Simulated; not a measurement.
# Is the response still linear at 0.3 V/Å? graphene bilayer, AB

The dipole of a slab grows in proportion to a weak field along its normal. Does the weak-field slope carry to a strong field?

How it was computed: unnamed code, plane waves with PAW datasets (the program's set soft_2), PBEsol-D3(BJ); atoms held at their relaxed places, 18 Å of vacuum, dipole correction, cell area 5.23 Å², 24×24 k-points, smearing 0.02585 eV.

```tsv
run	field (V/Å)	dipole (e·Å)
run 1	−0.05	−0.00726
run 2	0.00	0.00000
run 3	0.05	0.00726
run 4	0.10	0.01448
run 5	0.30	?
```

**Question.** What value belongs in the row marked “?”, and how far can the other rows tell?

A least-squares line through the 4 rows shown has slope 0.144960 and intercept −0.000004; no row lies more than 0.00002 e·Å off it. A perfect conductor with that slope would be 180.95 × 0.14496 / 5.23 = 5.02 Å thick. At 0.30 it gives 0.144960 × 0.30 + (−0.000004) = 0.04348 e·Å, beyond the rows fitted. Rounding and scatter of the rows alone allow about ±0.00006 e·Å there.

The run itself gives 0.04230 e·Å: a miss of −0.00118 e·Å. That is 2.7 % of the induced dipole, a small departure from the straight line.

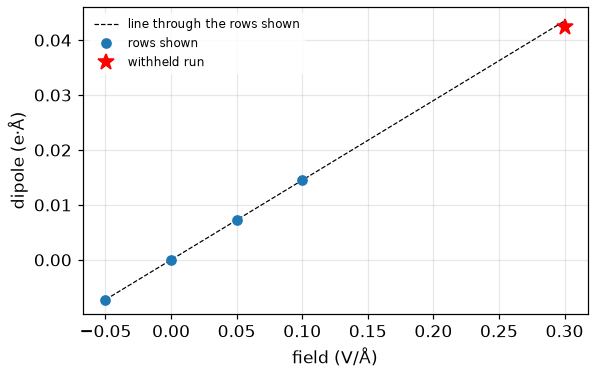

The fit and the withheld run.

Caveats: Ions are held, so this is the electronic response. Of the series that stay linear within 1 %, this collection keeps about one in seven, and it keeps all that bend. With a small gap or none the response hangs on mesh and smearing, which were not varied here.

Measured cost of this study's runs, whether or not they are used above (C, 4 atoms), all on 2 threads of Arm Neoverse N1, shared host:

| run | level | k-mesh | cutoff | runs | wall time |
| --- | --- | --- | --- | --- | --- |
| cell relaxation | PBEsol-D3(BJ) | 18×18×1 | 420 eV | 1 | 30 s |
| SCF, bands and DOS | PBEsol-D3(BJ) | 24×24×1 | 420 eV | 2 | 59 to 64 s each |
| SCF and bands | PBEsol-D3(BJ) | 24×24×1 | 420 eV | 4 | 17 to 19 s each |
| relaxation of atoms | PBEsol-D3(BJ) | 18×18×1 | 420 eV | 2 | 15 s each |
| SCF | LDA | 12×12×1 | 420 eV | 2 | 4.7 s each |
| SCF | PBE | 12×12×1 | 420 eV | 2 | 4.8 to 4.9 s each |
| SCF | r2SCAN | 12×12×1 | 500 eV | 2 | 12 s each |
| SCF | HSE06 | 12×12×1 | 420 eV | 2 | 91 to 96 s each |

[Logs are printed without paths, hosts, clocks, repeated set-up lines and the standing remarks that a program may print on its own settings, such as how far it seeks lower states.]
